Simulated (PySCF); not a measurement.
# RhF₆ (-2): ligand-field states

Aim: compute the ligand-field states of RhF₆ (-2).

Programs: PySCF 2.14.0, with routines of our own; each step states its level. All values are computed. Atoms count from 0.

## (1) The starting structure

7 atoms, charge -2, states of the metal's open shell are computed; geometry from: model geometry, bond lengths from ionic radii.

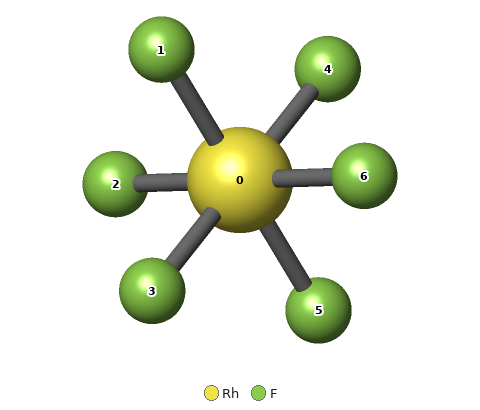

The starting geometry (rhodium yellow, fluorine green); sticks join atoms by distance alone.

## (2) Ligand-field states: state-averaged CASSCF in water

The job: settings as JSON, then the geometry in Å.

```
{"job": {"kind": "lf", "basis": {"metal": "x2c-TZVPall", "ligand": "x2c-SVPall"}, "nevpt": true, "solvent": "water"}, "charge": -2, "metal": "Rh", "open_shell": "d5"}
Rh     0.000000     0.000000     0.000000
F      1.343503    -0.775672     1.096966
F      0.000000     1.551343     1.096966
F     -1.343503    -0.775672     1.096966
F      1.343503     0.775672    -1.096966
F     -1.343503     0.775672    -1.096966
F     -0.000000    -1.551343    -1.096966
```

With the program's defaults for keys left out, this is: state-averaged CASSCF of the metal d shell, SC-NEVPT2 on the averaged canonical orbitals, state-interaction spin-orbit coupling.

On the command line:

```sh
$ OMP_NUM_THREADS=1 python lf_run.py task.json out
```

The driver reads the jobs from task.json and runs them one after another.

The program printed:

```text
basis functions 147, electrons 101, active (5e, 5o)
stage 1: DIIS on the effective Fock matrix, level shift 0.30
cycle   1  E = -5374.5444598659  dE = -5.375e+03  max|g| = 2.394e+00
cycle   2  E = -5375.0646150976  dE = -5.202e-01  max|g| = 1.373e+00
cycle   3  E = -5377.4302270912  dE = -2.366e+00  max|g| = 8.946e-01
cycle   4  E = -5377.8996592158  dE = -4.694e-01  max|g| = 2.061e-01
cycle   5  E = -5377.9441499568  dE = -4.449e-02  max|g| = 9.649e-02
cycle   6  E = -5377.9572764423  dE = -1.313e-02  max|g| = 2.971e-02
cycle   7  E = -5377.9588189696  dE = -1.543e-03  max|g| = 2.160e-02
cycle   8  E = -5377.9592086674  dE = -3.897e-04  max|g| = 5.287e-03
cycle   9  E = -5377.9592760104  dE = -6.734e-05  max|g| = 4.158e-03
cycle  10  E = -5377.9592773336  dE = -1.323e-06  max|g| = 2.091e-03
cycle  11  E = -5377.9592774972  dE = -1.637e-07  max|g| = 2.234e-03
...
cycle  30  E = -5377.9592853465  dE = -1.865e-09  max|g| = 4.897e-05
cycle  31  E = -5377.9592853476  dE = -1.124e-09  max|g| = 4.008e-05
cycle  32  E = -5377.9592853483  dE = -6.567e-10  max|g| = 3.239e-05
cycle  33  E = -5377.9592853487  dE = -4.438e-10  max|g| = 2.653e-05
cycle  34  E = -5377.9592853493  dE = -5.602e-10  max|g| = 2.004e-05
cycle  35  E = -5377.9592853495  dE = -2.183e-10  max|g| = 1.739e-05
cycle  36  E = -5377.9592853497  dE = -1.628e-10  max|g| = 1.508e-05
cycle  37  E = -5377.9592853498  dE = -1.055e-10  max|g| = 1.601e-05
cycle  38  E = -5377.9592853498  dE = -1.546e-11  max|g| = 1.747e-05
cycle  39  E = -5377.9592853502  dE = -3.974e-10  max|g| = 1.266e-05
cycle  40  E = -5377.9592853504  dE = -1.610e-10  max|g| = 8.455e-06
converged average energy = -5377.9592853504

 mult deg   label        CASSCF/cm-1   NEVPT2/cm-1
   2   3   2T2g                0.0           0.0
   4   3   4T1g            14343.4       19710.0
   4   3   4T2g            20669.5       24199.0
   2   3   2T1g            24566.7       28890.9
   2   1   2A2g            25194.6       29852.7
   6   1   6A1g            18516.9       31474.7
   2   3   2T2g            27433.7       31577.8
   2   2   2Eg             29406.7       33235.8
   2   3   2T1g            34868.1       37080.3
   2   3   2T2g            36131.4       37255.9
   2   1   2A1g            40117.3       40929.7
   2   2   2Eg             45216.8       48694.2
   4   1   4A1g            39504.7       49384.5
   4   2   4Eg             41088.5       50428.9
   4   3   4T2g            43793.1       53024.8
   4   2   4Eg             45830.4       53623.6
   2   1   2A1g            50069.8       58405.7
   4   1   4A2g            56119.5       60062.9
   2   3   2T2g            52703.0       60506.4
   2   2   2Eg             55415.5       61667.2
   4   3   4T1g            54307.4       61812.1
   2   3   2T2g            57629.5       64384.0
   2   3   2T1g            57877.0       64535.5
   2   1   2A2g            59927.4       65496.2
   2   3   2T1g            60368.1       65514.9
   2   1   2A1g            62504.4       67004.4
   2   2   2Eg             63597.8       67832.2
   2   3   2T1g            66745.6       72488.6
   2   3   2T2g            70251.2       74418.8
   2   2   2Eg             73243.2       74637.7
   4   3   4T1g            74167.5       85621.2
   2   3   2T1g            82072.0       88302.4
   2   3   2T2g            85743.3       89778.6
   4   3   4T2g            80750.0       90387.2
   2   3   2T1g            86431.4       90409.1
   2   1   2A2g            84724.6       95094.4
   2   3   2T2g            92178.4       95771.0
   2   2   2Eg             90434.7       98697.2
   2   3   2T2g            95216.0      102459.6
   2   3   2T1g           101340.4      104643.3
   2   1   2A1g           101361.3      106503.2
   2   2   2Eg            115674.1      116948.4
   2   3   2T2g           123322.9      131363.9

spin-orbit levels / cm-1
      0.00  x2  2T2g 0.99
   2317.28  x2  2T2g 0.99
   2317.31  x2  2T2g 0.99
  20777.92  x2  4T1g 0.94 4T2g 0.03
  20778.27  x2  4T1g 0.94 4T2g 0.03
  21068.23  x2  4T1g 0.96
  21504.86  x2  4T1g 0.98
  21505.12  x2  4T1g 0.98
  21818.05  x2  4T1g 0.99
  25696.23  x2  4T2g 0.98
  25794.65  x2  4T2g 0.96 4T1g 0.03
  25795.00  x2  4T2g 0.96 4T1g 0.03
  26034.15  x2  4T2g 0.96
  26034.38  x2  4T2g 0.96
  26138.36  x2  4T2g 0.96
  30065.48  x2  2T1g 0.95
  30065.69  x2  2T1g 0.95
  31184.24  x2  2T1g 0.98
  31590.43  x2  2A2g 0.93 2T2g 0.04
  33104.37  x2  2T2g 0.91 2A2g 0.04
  33423.48  x2  6A1g 0.88 2T2g 0.10
  33423.50  x2  6A1g 0.88 2T2g 0.10
  33448.86  x2  6A1g 0.96
  33559.40  x2  2T2g 0.85 6A1g 0.10
  33559.56  x2  2T2g 0.85 6A1g 0.10
  35096.20  x2  2Eg 0.96
  35096.28  x2  2Eg 0.96
  38047.74  x2  2T2g 0.58 2T1g 0.41
  38047.82  x2  2T2g 0.58 2T1g 0.41
  38866.69  x2  2T1g 0.96
```

Wall time 37 s (1 thread of Arm Neoverse N1, shared host); peak memory 0.35 GiB.

Warnings kept with the result: strongly covalent, metal-shell active space is small for this complex.

Key values:

| quantity | value |
| --- | --- |
| spin-orbit constant ζ | 1261 cm⁻¹ |

Powder susceptibility:

| T (K) | χT (cm³ K/mol) | μ(eff) |
| --- | --- | --- |
| 2 | 0.400 | 1.79 |
| 5 | 0.401 | 1.79 |
| 10 | 0.403 | 1.80 |
| 20 | 0.408 | 1.81 |
| 30 | 0.413 | 1.82 |
| 50 | 0.423 | 1.84 |
| 75 | 0.436 | 1.87 |
| 100 | 0.448 | 1.89 |
| 150 | 0.473 | 1.94 |
| 200 | 0.497 | 2.00 |
| 250 | 0.522 | 2.04 |
| 300 | 0.547 | 2.09 |

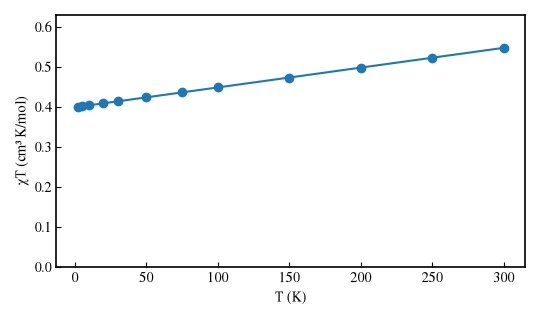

χT against temperature.

## (3) Ligand-field states: state-averaged CASSCF (polar angle and twist at [50, 60]°) in water

The job: settings as JSON, then the geometry in Å.

```
{"job": {"kind": "lf", "basis": {"metal": "x2c-TZVPall", "ligand": "x2c-SVPall"}, "nevpt": true, "solvent": "water", "reuse": true}, "charge": -2, "metal": "Rh", "open_shell": "d5"}
Rh     0.000000     0.000000     0.000000
F      1.260487    -0.727742     1.221296
F      0.000000     1.455484     1.221296
F     -1.260487    -0.727742     1.221296
F      1.260487     0.727742    -1.221296
F     -1.260487     0.727742    -1.221296
F     -0.000000    -1.455484    -1.221296
```

Level: state-averaged CASSCF of the metal d shell, SC-NEVPT2 on the averaged canonical orbitals, state-interaction spin-orbit coupling.

The program printed:

```text
basis functions 147, electrons 101, active (5e, 5o)
start from the orbitals of the previous structure
stage 1: DIIS on the effective Fock matrix, level shift 0.30
cycle   1  E = -5377.0305032452  dE = -5.377e+03  max|g| = 4.414e+00
cycle   2  E = -5377.8846694795  dE = -8.542e-01  max|g| = 2.655e-01
cycle   3  E = -5377.9378753721  dE = -5.321e-02  max|g| = 9.881e-02
cycle   4  E = -5377.9434845383  dE = -5.609e-03  max|g| = 3.554e-02
cycle   5  E = -5377.9453630701  dE = -1.879e-03  max|g| = 1.452e-02
cycle   6  E = -5377.9456373777  dE = -2.743e-04  max|g| = 1.036e-02
cycle   7  E = -5377.9457151192  dE = -7.774e-05  max|g| = 4.996e-03
cycle   8  E = -5377.9457377284  dE = -2.261e-05  max|g| = 1.362e-03
cycle   9  E = -5377.9457411078  dE = -3.379e-06  max|g| = 7.453e-04
cycle  10  E = -5377.9457418007  dE = -6.929e-07  max|g| = 3.755e-04
cycle  11  E = -5377.9457420026  dE = -2.019e-07  max|g| = 1.856e-04
cycle  12  E = -5377.9457420419  dE = -3.937e-08  max|g| = 8.827e-05
cycle  13  E = -5377.9457420506  dE = -8.669e-09  max|g| = 4.284e-05
cycle  14  E = -5377.9457420556  dE = -5.001e-09  max|g| = 2.098e-05
cycle  15  E = -5377.9457420566  dE = -9.768e-10  max|g| = 1.220e-05
cycle  16  E = -5377.9457420569  dE = -3.583e-10  max|g| = 7.134e-06
converged average energy = -5377.9457420569

 mult deg   label        CASSCF/cm-1   NEVPT2/cm-1
   2   1   2A1g                0.0           0.0
   2   2   2Eg              -110.0         127.2
   4   1   4A2g            13946.7       19644.0
   4   2   4Eg             14284.1       19975.8
   4   1   4A1g            19610.6       23580.5
   4   2   4Eg             20960.0       24905.3
   2   1   2A2g            24012.7       28678.3
   2   2   2Eg             24586.8       29238.2
   2   1   2A2g            25120.3       30117.9
   2   2   2Eg             27192.9       31556.9
   2   1   2A1g            27299.8       31891.4
   6   1   6A1g            18531.4       32012.1
   2   2   2Eg             29347.4       33591.9
   2   1   2A1g            34468.2       36122.1
   2   2   2Eg             34208.8       36911.3
   2   2   2Eg             36601.3       38102.3
   2   1   2A2g            35617.6       38172.2
   2   1   2A1g            39919.1       41119.6
   2   2   2Eg             45187.5       48968.4
   4   1   4A1g            39500.0       49855.0
   4   2   4Eg             40908.7       50783.5
   4   2   4Eg             43350.3       53199.2
   4   2   4Eg             45554.2       53815.8
   4   1   4A1g            44398.0       53979.0
   2   1   2A1g            50068.3       58856.3
   4   1   4A2g            56052.3       60668.4
   2   2   2Eg             52514.3       60822.4
   2   1   2A1g            52594.2       60889.9
   4   1   4A2g            52940.2       61159.9
   2   2   2Eg             54875.1       61755.7
   4   2   4Eg             55207.2       63126.3
   2   1   2A2g            57230.2       63947.0
   2   2   2Eg             56642.1       64027.8
   2   1   2A2g            58874.0       65150.9
   2   2   2Eg             58247.2       65308.9
   2   1   2A1g            58621.4       65645.1
   2   2   2Eg             60630.2       66151.0
   2   1   2A1g            61977.9       66986.1
   2   1   2A2g            61026.3       67107.4
   2   2   2Eg             63060.2       67895.5
   2   1   2A2g            65100.8       71627.0
   2   2   2Eg             67833.0       73713.4
   2   2   2Eg             69441.5       74230.3
   2   2   2Eg             73211.3       75476.5
   2   1   2A1g            71300.6       75872.1
   4   2   4Eg             73336.5       85504.9
   2   2   2Eg             81329.9       87067.8
   4   1   4A2g            75932.5       87648.0
   2   1   2A1g            84201.6       88608.0
   2   1   2A2g            83970.7       90512.2
   2   2   2Eg             84996.8       90701.2
   4   2   4Eg             80836.1       91129.5
   4   1   4A1g            81564.3       91776.9
   2   1   2A2g            87754.4       92049.0
   2   2   2Eg             86585.7       92750.0
   2   1   2A2g            84294.2       95018.2
   2   2   2Eg             89879.2       95357.8
   2   1   2A1g            90080.3       95529.7
   2   2   2Eg             94095.2       99663.0
   2   1   2A1g            94954.5      102506.4

spin-orbit levels / cm-1
      0.00  x2  2Eg 0.67 2A1g 0.32
   2148.29  x2  2A1g 0.67 2Eg 0.32
   2453.65  x2  2Eg 0.99
  20799.29  x2  4Eg 0.75 4A2g 0.19
  20833.36  x2  4A2g 0.61 4Eg 0.34
  21077.53  x2  4A2g 0.60 4Eg 0.36
  21431.65  x2  4Eg 0.63 4A2g 0.35
  21687.48  x2  4Eg 0.86 4A2g 0.12
  22005.91  x2  4Eg 0.92 4A2g 0.06
  25114.50  x2  4A1g 0.95
  25260.79  x2  4A1g 0.95
  26380.16  x2  4Eg 0.97
  26448.87  x2  4Eg 0.96
  26552.76  x2  4Eg 0.95
  26689.91  x2  4Eg 0.96
  29994.60  x2  2A2g 0.83 2Eg 0.11
  30192.87  x2  2Eg 0.95
  31337.72  x2  2Eg 0.85 2A2g 0.12
  31755.51  x2  2A2g 0.92 2Eg 0.04
  33049.23  x2  2Eg 0.84 2A1g 0.08 2A2g 0.04
  33455.11  x2  2Eg 0.94
  33669.11  x2  2A1g 0.84 2Eg 0.08 6A1g 0.03
  33850.33  x2  6A1g 0.95
  33862.77  x2  6A1g 0.96
  33901.29  x2  6A1g 0.97
  35282.65  x2  2Eg 0.96
  35409.43  x2  2Eg 0.96
  37384.86  x2  2A1g 0.78 2Eg 0.13 2Eg 0.04
  38295.57  x2  2Eg 0.75 2Eg 0.23
  38678.63  x2  2Eg 0.84 2A1g 0.13
```

Run time: 19 s. Hardware: 1 thread of Arm Neoverse N1, shared host; peak memory 0.37 GiB.

Warnings kept with the result: strongly covalent, metal-shell active space is small for this complex; spin Hamiltonian not valid, low-lying orbital states.

Key values:

| quantity | value |
| --- | --- |
| spin-orbit constant ζ | 1258 cm⁻¹ |

Powder susceptibility:

| T (K) | χT (cm³ K/mol) | μ(eff) |
| --- | --- | --- |
| 2 | 0.400 | 1.79 |
| 20 | 0.409 | 1.81 |
| 100 | 0.449 | 1.90 |
| 300 | 0.549 | 2.10 |

## (4) Ligand-field states: state-averaged CASSCF (polar angle and twist at [59, 60]°) in water

The job: settings as JSON, then the geometry in Å.

```
{"job": {"kind": "lf", "basis": {"metal": "x2c-TZVPall", "ligand": "x2c-SVPall"}, "nevpt": true, "solvent": "water", "reuse": true}, "charge": -2, "metal": "Rh", "open_shell": "d5"}
Rh     0.000000     0.000000     0.000000
F      1.410424    -0.814309     0.978572
F      0.000000     1.628618     0.978572
F     -1.410424    -0.814309     0.978572
F      1.410424     0.814309    -0.978572
F     -1.410424     0.814309    -0.978572
F     -0.000000    -1.628618    -0.978572
```

Level: state-averaged CASSCF of the metal d shell, SC-NEVPT2 on the averaged canonical orbitals, state-interaction spin-orbit coupling.

The program printed:

```text
basis functions 147, electrons 101, active (5e, 5o)
start from the orbitals of the previous structure
stage 1: DIIS on the effective Fock matrix, level shift 0.30
cycle   1  E = -5375.2743228313  dE = -5.375e+03  max|g| = 7.174e+00
cycle   2  E = -5377.7527253954  dE = -2.478e+00  max|g| = 4.467e-01
cycle   3  E = -5377.9205555684  dE = -1.678e-01  max|g| = 1.526e-01
cycle   4  E = -5377.9368410194  dE = -1.629e-02  max|g| = 7.929e-02
cycle   5  E = -5377.9468507080  dE = -1.001e-02  max|g| = 3.879e-02
cycle   6  E = -5377.9489268661  dE = -2.076e-03  max|g| = 1.925e-02
cycle   7  E = -5377.9492525480  dE = -3.257e-04  max|g| = 9.726e-03
cycle   8  E = -5377.9493572191  dE = -1.047e-04  max|g| = 3.907e-03
cycle   9  E = -5377.9493726061  dE = -1.539e-05  max|g| = 1.667e-03
cycle  10  E = -5377.9493760979  dE = -3.492e-06  max|g| = 8.549e-04
cycle  11  E = -5377.9493770269  dE = -9.291e-07  max|g| = 4.295e-04
cycle  12  E = -5377.9493772281  dE = -2.012e-07  max|g| = 2.004e-04
cycle  13  E = -5377.9493772831  dE = -5.494e-08  max|g| = 8.982e-05
cycle  14  E = -5377.9493773002  dE = -1.707e-08  max|g| = 4.184e-05
cycle  15  E = -5377.9493773048  dE = -4.631e-09  max|g| = 2.674e-05
cycle  16  E = -5377.9493773067  dE = -1.901e-09  max|g| = 1.290e-05
cycle  17  E = -5377.9493773070  dE = -3.192e-10  max|g| = 1.069e-05
cycle  18  E = -5377.9493773071  dE = -1.301e-10  max|g| = 1.031e-05
cycle  19  E = -5377.9493773072  dE = -8.185e-11  max|g| = 8.563e-06
converged average energy = -5377.9493773072

 mult deg   label        CASSCF/cm-1   NEVPT2/cm-1
   2   1   2A1g                0.0           0.0
   2   2   2Eg               444.8         204.5
   4   2   4Eg             14469.2       19781.0
   4   1   4A2g            14769.8       20156.1
   4   2   4Eg             20592.9       24157.8
   4   1   4A1g            21344.0       24964.7
   2   2   2Eg             24668.1       28947.9
   2   1   2A2g            25044.5       29403.6
   2   1   2A2g            25520.7       30119.0
   2   1   2A1g            27712.3       31730.0
   2   2   2Eg             27645.7       31816.6
   6   1   6A1g            18879.2       31954.2
   2   2   2Eg             29662.7       33494.8
   2   1   2A2g            34407.9       36641.6
   2   2   2Eg             35884.0       37049.4
   2   2   2Eg             35264.0       37559.5
   2   1   2A1g            37023.3       38324.4
   2   1   2A1g            40227.6       41071.1
   2   2   2Eg             45563.4       48915.4
   4   1   4A1g            39885.1       49834.4
   4   2   4Eg             41343.7       50798.9
   4   1   4A1g            43642.5       53094.8
   4   2   4Eg             44245.2       53505.5
   4   2   4Eg             46033.0       53952.3
   2   1   2A1g            50483.1       58866.5
   2   2   2Eg             52953.4       60847.3
   2   1   2A1g            53008.7       60901.9
   4   1   4A2g            56502.8       61363.5
   2   2   2Eg             55268.1       61791.9
   4   1   4A2g            55399.6       62039.1
   4   2   4Eg             54272.5       62091.4
   2   1   2A1g            57219.9       64152.5
   2   1   2A2g            57497.5       64186.7
   2   2   2Eg             58143.8       64753.3
   2   2   2Eg             58612.5       65224.6
   2   2   2Eg             60354.5       65855.5
   2   1   2A2g            60283.9       66249.4
   2   1   2A2g            61393.0       66396.7
   2   1   2A1g            62496.0       67084.0
   2   2   2Eg             63523.3       68043.8
   2   2   2Eg             66767.7       72566.6
   2   1   2A2g            68405.2       73997.9
   2   1   2A1g            69872.8       74425.5
   2   2   2Eg             70633.6       74674.9
   2   2   2Eg             73403.4       75275.1
   4   1   4A2g            73615.8       85402.1
   2   1   2A2g            80751.0       86133.4
   4   2   4Eg             75158.5       86627.2
   2   2   2Eg             84999.0       89068.7
   2   2   2Eg             83409.1       89507.1
   4   1   4A1g            80704.0       90568.0
   2   1   2A1g            87135.8       90964.1
   4   2   4Eg             81682.7       91507.7
   2   2   2Eg             86775.6       91680.5
   2   1   2A2g            86981.7       93067.7
   2   1   2A2g            84560.7       94452.5
   2   2   2Eg             89980.3       95552.4
   2   1   2A1g            93805.2       97325.8
   2   2   2Eg             92807.8       99024.8
   2   2   2Eg             95447.7      102733.3

spin-orbit levels / cm-1
      0.00  x2  2Eg 0.59 2A1g 0.40
   2271.51  x2  2Eg 0.99
   2374.24  x2  2A1g 0.59 2Eg 0.40
  20811.53  x2  4Eg 0.68 4A2g 0.26
  20833.82  x2  4Eg 0.78 4A2g 0.16
  21081.04  x2  4Eg 0.81 4A2g 0.15
  21408.84  x2  4Eg 0.93 4A2g 0.05
  21733.11  x2  4A2g 0.70 4Eg 0.28
  21963.70  x2  4A2g 0.60 4Eg 0.38
  25605.56  x2  4Eg 0.96
  25711.04  x2  4Eg 0.92 4A1g 0.05
  25734.63  x2  4Eg 0.93
  25817.63  x2  4Eg 0.95
  26564.81  x2  4A1g 0.93
  26599.73  x2  4A1g 0.91 4Eg 0.06
  30113.19  x2  2Eg 0.94
  30138.03  x2  2Eg 0.54 2A2g 0.41
  31291.39  x2  2A2g 0.55 2Eg 0.40
  31741.39  x2  2A2g 0.90
  33167.47  x2  2Eg 0.50 2A1g 0.43 2A2g 0.03
  33601.45  x2  2A1g 0.47 2Eg 0.41 6A1g 0.07
  33620.68  x2  2Eg 0.91 6A1g 0.04
  33762.49  x2  6A1g 0.92 2Eg 0.03
  33783.70  x2  6A1g 0.93 2Eg 0.04
  33798.02  x2  6A1g 0.95
  35127.97  x2  2Eg 0.96
  35309.58  x2  2Eg 0.96
  37915.65  x2  2Eg 0.69 2Eg 0.29
  37947.86  x2  2A2g 0.68 2Eg 0.21 2A1g 0.09
  38809.99  x2  2Eg 0.54 2A2g 0.25 2Eg 0.14
```

It took 20 s on 1 thread of Arm Neoverse N1, shared host; peak memory 0.38 GiB.

Warnings kept with the result: strongly covalent, metal-shell active space is small for this complex; spin Hamiltonian not valid, low-lying orbital states.

From this job:

| quantity | value |
| --- | --- |
| spin-orbit constant ζ | 1259 cm⁻¹ |

Powder susceptibility:

| T (K) | χT (cm³ K/mol) | μ(eff) |
| --- | --- | --- |
| 2 | 0.415 | 1.82 |
| 20 | 0.424 | 1.84 |
| 100 | 0.463 | 1.92 |
| 300 | 0.560 | 2.12 |

(Continued in part 2 of 3.)
